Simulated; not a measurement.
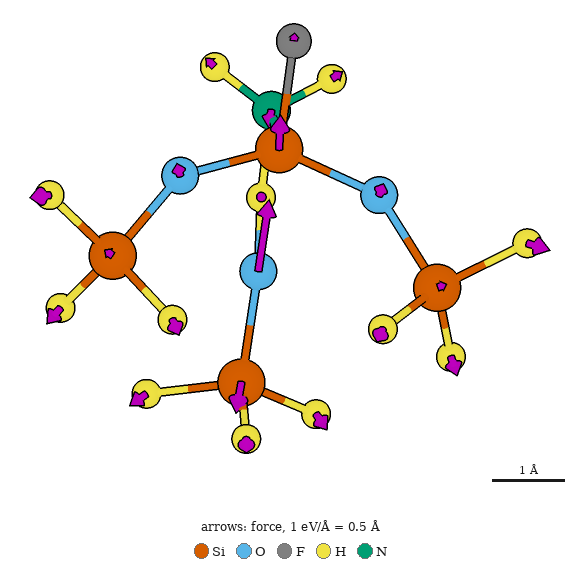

Starting geometry of Si₄NH₁₂O₃F with the computed forces as purple arrows. Style: ball-and-stick. Shown at a tilt.

The reaction that was planned forms Si1–N10, O2–H9 and breaks Si1–O2, H9–N10 (atoms numbered from 1 in input order).

Level of theory: RKS PBE0-D4/def2-SVP.

Input
```yaml
crystal:
  periodic: [false, false, false]
  atoms:
    - {symbol: Si, position_ang: [0.553600, -0.467000, 1.190800]}
    - {symbol: O, position_ang: [0.596300, 0.953000, -0.431000]}
    - {symbol: Si, position_ang: [0.043800, 1.615200, -1.775100]}
    - {symbol: O, position_ang: [-0.918900, 0.042400, 1.547000]}
    - {symbol: Si, position_ang: [-2.430800, 0.387300, 1.055500]}
    - {symbol: O, position_ang: [0.809300, -1.629700, 0.124100]}
    - {symbol: Si, position_ang: [0.367500, -2.355700, -1.263100]}
    - {symbol: F, position_ang: [0.855900, -1.313900, 2.556600]}
    - {symbol: H, position_ang: [1.507700, 1.217300, 0.359200]}
    - {symbol: N, position_ang: [1.912300, 0.724100, 1.426500]}
    - {symbol: H, position_ang: [-0.368100, 2.996300, -1.479500]}
    - {symbol: H, position_ang: [1.142400, 1.640000, -2.753000]}
    - {symbol: H, position_ang: [-1.090700, 0.846000, -2.296300]}
    - {symbol: H, position_ang: [-3.177900, 0.270300, 2.307200]}
    - {symbol: H, position_ang: [-2.433800, 1.750100, 0.526800]}
    - {symbol: H, position_ang: [-2.857000, -0.589700, 0.053900]}
    - {symbol: H, position_ang: [0.847500, -1.551900, -2.385500]}
    - {symbol: H, position_ang: [1.067100, -3.634700, -1.150000]}
    - {symbol: H, position_ang: [-1.087800, -2.508300, -1.283700]}
    - {symbol: H, position_ang: [2.835300, 0.311500, 1.414800]}
    - {symbol: H, position_ang: [1.826300, 1.297700, 2.254800]}
basis:
  gaussian: {orbitals: def2-SVP}
hamiltonian: {xc: pbe0, dispersion: d4}
relax: {f_tol: 0.04, max_steps: 150, escape_saddle: false, constraints: [{distance: [0, 9]}, {distance: [1, 8]}, {distance: [0, 1]}, {distance: [8, 9]}]}
```

Run as
```bash
dft run in.yaml --threads 4 --pin off --events-out ev --progress --plain --max-ram 46080MiB --backend cuda --devices 0, --max-vram 37GiB
```

What follows when this structure is relaxed?

Answer. It isn't relaxed: the largest force vector, on O2, is 2.13 eV/Å. The final displacements have little in common with the starting forces (cosine between the two patterns 0.03). H15 moves most after the best rigid fit: 1.01 Å. By element the largest moves are H 1.01 Å, O 0.46 Å, Si 0.41 Å, F 0.25 Å, N 0.16 Å. Some distances before and after: O2–Si3 1.597 → 1.661 Å, O4–Si5 1.627 → 1.668 Å, O6–Si7 1.627 → 1.663 Å, Si1–O4 1.598 → 1.634 Å. Among the angles between lasting bonds that change: Si1–O4–Si5 148.9° → 136.7°, Si3–O2–H9 134.8° → 125.5°, Si1–O6–Si7 148.2° → 141.3°. Among other motions, groups turn about Si1–O4 by about 50°, Si1–O6 by about 20°. Over 16 geometry steps the energy falls by 10.6 kcal/mol. The largest force component left free by the constraints goes from 1.2 to 0.032 eV/Å. The forces were under the threshold at step 8 (counted from 0), but the run went on from there.

Cost: the PBE0-D4/def2-SVP run behind this (21 atoms in its input) took 85 s on one NVIDIA H100 GPU, with 4 threads of AMD EPYC 7R13. The host and GPU were shared, so the time is rough. The program was a development build.
